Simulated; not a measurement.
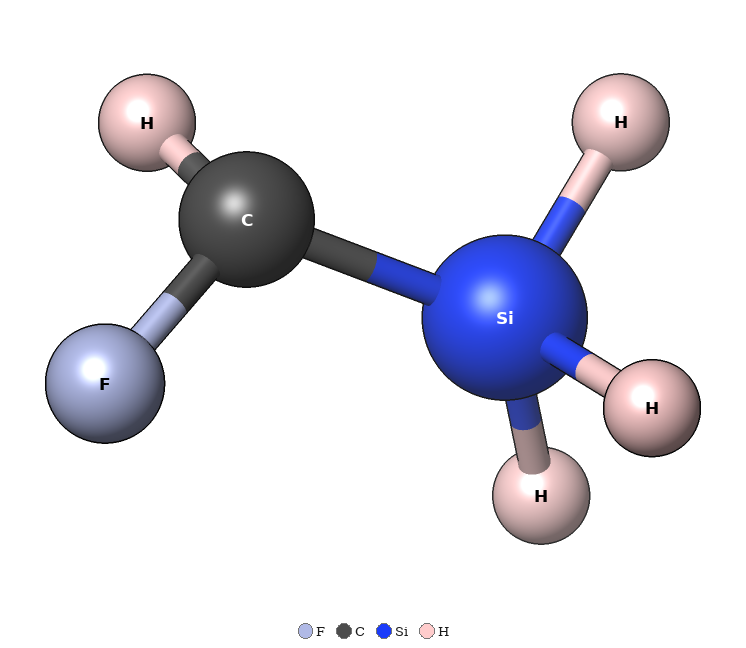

State: charge −1, singlet. The computed structure is the end point of a PBE0-D4/def2-TZVPD optimisation. No frequency run is at hand to confirm it as a minimum. Level of theory: RKS PBE0-D4/def2-TZVPD.

> Estimate the dispersion correction.

−10.3 kJ/mol.

The PBE0-D4/def2-TZVPD run behind this (7 atoms in its input) took 23 s of wall time on 2 threads of Arm Neoverse V1. The host was shared with other jobs. The program was a development build.
